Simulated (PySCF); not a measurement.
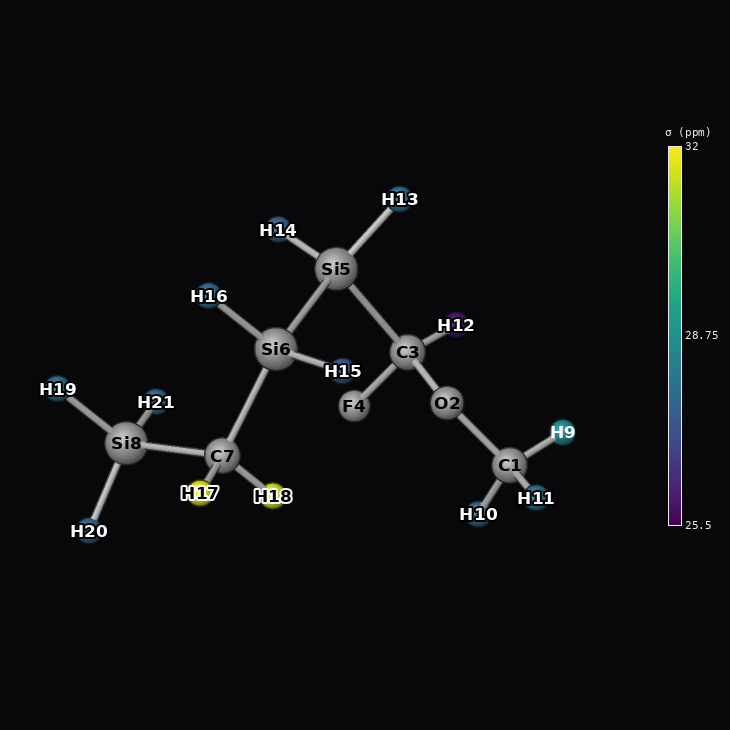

Atoms are coloured by their isotropic NMR shieldings (H only, the others grey). Computed geometry: GFN2-xTB optimisation. No frequency run is at hand to confirm it as a minimum. Method: GIAO PBE0/pcSseg-1 NMR shielding, non-relativistic, gas phase (PySCF 2.14.0).

List the isotropic NMR shieldings of the H atoms.

```csv
atom,σ (ppm)
H9,28.48
H10,27.56
H11,27.83
H12,25.87
H13,27.86
H14,27.63
H15,27.28
H16,27.76
H17,31.69
H18,31.55
H19,27.86
H20,27.62
H21,27.68
```

The geometry is semi-empirical. Around Si such bond lengths and angles can be off by a tenth of an ångström or more and by several degrees, and values that hang on the shape move with them.

Time and hardware: the PBE0/pcSseg-1 NMR shielding run behind this (21 atoms in its input) took 95 s (wall time) on one thread of Arm Neoverse N1, with a peak memory of 1.1 GiB. The host was shared with other jobs, which can slow a run.
